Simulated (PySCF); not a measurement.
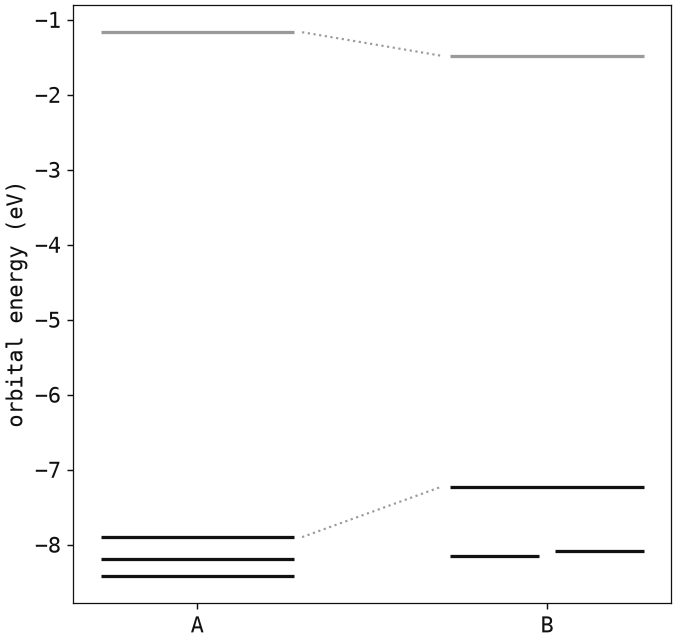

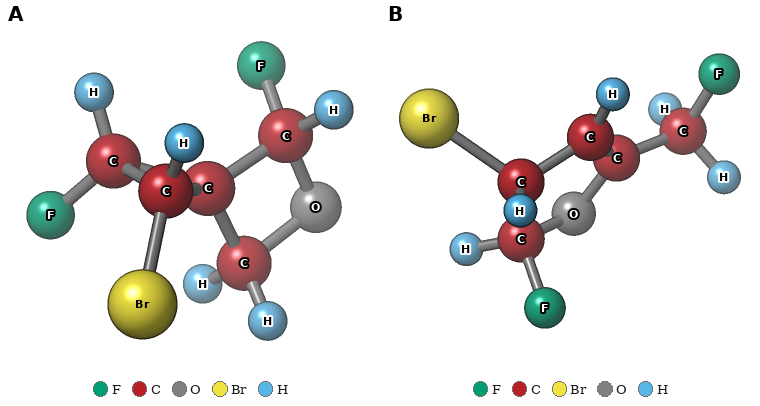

Related molecules: A is C₅H₅BrF₂O, SMILES F[C@@H]1OC[C@@]12[C@H](Br)[C@@H]2F; B is C₅H₅BrF₂O, SMILES FCC1=C[C@@H](Br)[C@H](F)O1. Frontier orbital energies, B3LYP/def2-SVPD, PySCF 2.14.0, at a GFN2-xTB geometry (no frequency check); drawn are at most three filled levels and, in grey, the LUMO with any level within 0.03 eV of it; dotted lines join the HOMOs and the LUMOs.

### What does the change do to the frontier levels?

From A to B the HOMO rises by 0.67 eV and the LUMO falls by 0.32 eV, so the separation goes from 6.73 to 5.74 eV.

Limits of at least one run: one conformer of a flexible molecule; spin-orbit coupling is left out, and with Br it can shift these levels and split any degenerate set; the tight-binding geometry is rougher than a DFT one and adds to the error.

Run times: of two timed runs behind this (TDDFT B3LYP/def2-SVPD; inputs of 14 atoms), the shorter took 2.1 min of wall time and the longer 2.2 min, on one thread of Arm Neoverse N1. The hosts were shared with other jobs, which can slow a run.
